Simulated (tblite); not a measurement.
**Run report: C2H2ClIn, energy and gradient calculation**

System: C2H2ClIn, SMILES C#[C][InH][Cl].
Method: GFN2-xTB, U-SCC (tblite 0.8.0).

The geometry comes from this level: GFN2-xTB.

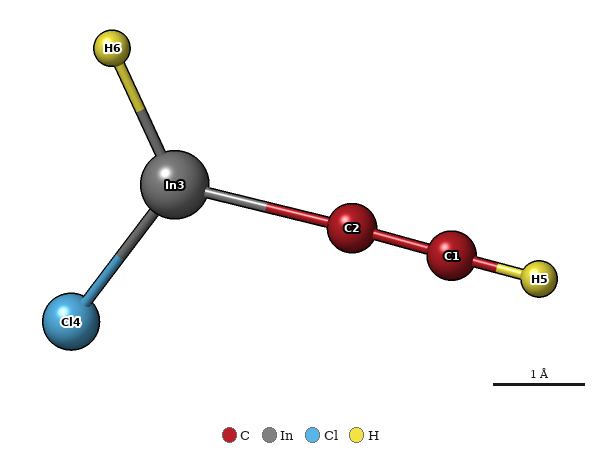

Fig. 1: The structure as given in the input (ball-and-stick view, seen at a tilt; atoms are numbered from 1 in the order of the input). Sticks mark near contacts.

Input (script.py):
```python
import json
import numpy as np
from ase import Atom, Atoms
from tblite.ase import TBLite
from ase.units import Hartree
from ase.units import Debye

system = Atoms([
    Atom("C", (1.563690, -1.081350, -0.695760)),
    Atom("C", (0.681910, -0.400120, -0.238910)),
    Atom("In", (-0.926260, 0.774850, 0.533890)),
    Atom("Cl", (-3.048980, 0.396340, -0.216420)),
    Atom("H", (2.343640, -1.674180, -1.090600)),
    Atom("H", (-0.614010, 1.984450, 1.707790)),
])
start = system.get_positions()

system.calc = TBLite(method="GFN2-xTB", accuracy=0.1, spin_polarization=1.0)
print(f"E: {system.get_potential_energy() / Hartree:.6f} Eh")
print(f"Dipole: {np.linalg.norm(system.get_dipole_moment()) / Debye:.4f} D")
for a, q in zip(system, system.get_charges()):
    print(f"{a.symbol}{a.index + 1} {q:+.4f}")
print("Forces (eV/angstrom):")
for a, F in zip(system, system.get_forces()):
    print(f"{a.symbol:<2} {F[0]:11.6f} {F[1]:11.6f} {F[2]:11.6f}")
json.dump(dict(energy=system.get_potential_energy(), forces=system.get_forces().tolist(), dipole=system.get_dipole_moment().tolist(), charges=system.get_charges().tolist(),
               symbols=system.get_chemical_symbols(), start=start.tolist(), final=system.positions.tolist()), open("results.json", "w"))
```

Machine: 1 thread of Intel Xeon @ 2.70GHz, 189 GiB of memory available, shared host.

Launch command:
```bash
python script.py
```

What the program printed:
```
------------------------------------------------------------
  cycle        total energy    energy error   density error
------------------------------------------------------------
      1     -10.90719582408  -1.1050557E+01   5.3696076E-01
      2     -11.00093720862  -9.3741385E-02   4.2111704E-01
      3     -10.95833643540   4.2600773E-02   1.3425349E-01
      4     -10.90608988738   5.2246548E-02   8.3150996E-02
      5     -10.99088319814  -8.4793311E-02   3.8762345E-02
      6     -11.00820836264  -1.7325164E-02   3.6428758E-03
      7     -11.00821479012  -6.4274854E-06   2.2437936E-03
      8     -11.00822088982  -6.0996934E-06   9.6820808E-04
      9     -11.00822433853  -3.4487180E-06   3.9695865E-04
     10     -11.00822477382  -4.3528267E-07   2.8248895E-04
     11     -11.00822498961  -2.1579114E-07   6.5812149E-05
     12     -11.00822499284  -3.2287577E-09   3.9631791E-05
     13     -11.00822499355  -7.0882322E-10   1.4756354E-05
     14     -11.00822499364  -9.2192920E-11   9.8791420E-06
     15     -11.00822499369  -5.6052940E-11   4.0078587E-06
     16     -11.00822499370  -1.9557689E-12   9.0729818E-07
------------------------------------------------------------

 total:                                   0.009 sec
E: -11.008225 Eh
Dipole: 1.5468 D
C1 -0.0595
C2 -0.0683
In3 +0.2031
Cl4 -0.1562
H5 +0.0939
H6 -0.0131
Forces (eV/angstrom):
C    -0.006646   -0.003320   -0.003571
C     0.002680    0.003539    0.002657
In    0.012046    0.004991    0.010353
Cl   -0.008011   -0.001418   -0.003896
H     0.002112    0.001744    0.001420
H    -0.002182   -0.005535   -0.006963
```

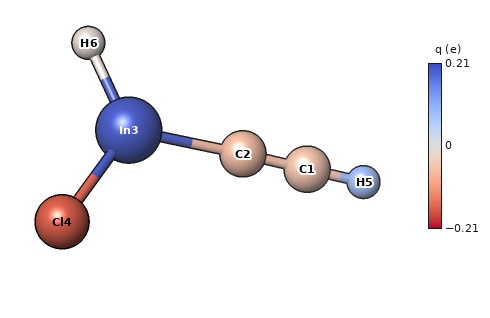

Fig. 2: Mulliken charges, as the colour of each atom (ball-and-stick view, seen at a tilt; atoms are numbered from 1 in the order of the input). By element: C −0.07 to −0.06, In +0.20, Cl −0.16 and H −0.01 to +0.09 e.

Key numbers:

```tsv
quantity	value
outcome	converged
total energy	−11.008225 hartree
largest force	0.017 eV/Å
dipole moment	1.55 D
peak memory	0.066 GiB
```

The tblite run behind this (6 atoms in its input) took 0.28 s of wall time on one thread of Intel Xeon at 2.7 GHz. The machine was shared with other jobs, which can slow a run.
